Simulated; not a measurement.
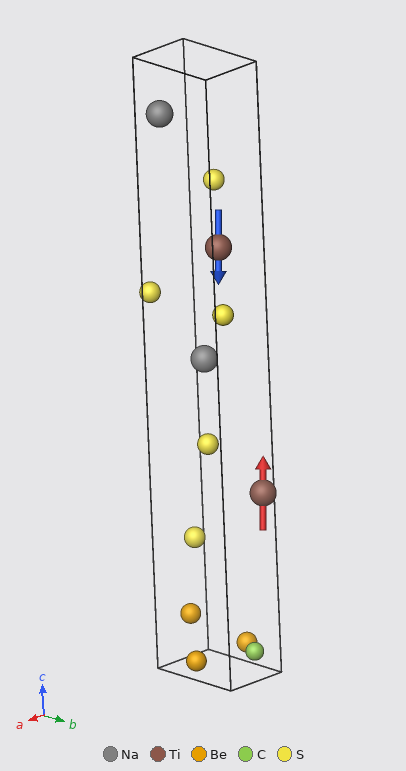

The figure gives a spheres-only picture of the atoms, viewed slightly off an axis. The simulation cell is drawn as a box. Arrows are the site magnetic moments above 0.25 μB (those induced on non-metal atoms are left out); longer means larger, and red and blue are up and down (without spin-orbit coupling the axis itself is arbitrary).

This is the lowest state found for Na2Ti2Be2CS4. Results below were computed with an electronic-structure code, DFT, PAW plane waves, r2SCAN; the settings were a basis cut at 500 eV, a 6×6×1 k-point grid, Fermi-Dirac smearing of 0.1 eV, collinear spins.

**What order do the moments form, and how large are they?**

Antiferromagnetic (within this cell). Site moments: 1 Ti +0.4 μB and 1 Ti −0.4 μB. The net spin moment of the whole cell is 0.0 μB.

The model was built from a stack of two materials, with the atoms shaken. The geometry was optimised with the program, DFT, PAW plane waves, r2SCAN.

Timing: the run behind this (11 atoms in its input) took 16 min of wall time on 2 threads of Arm Neoverse V2, with a peak memory of 0.93 GiB. The host was shared, so the time is rough. The program was a development build.
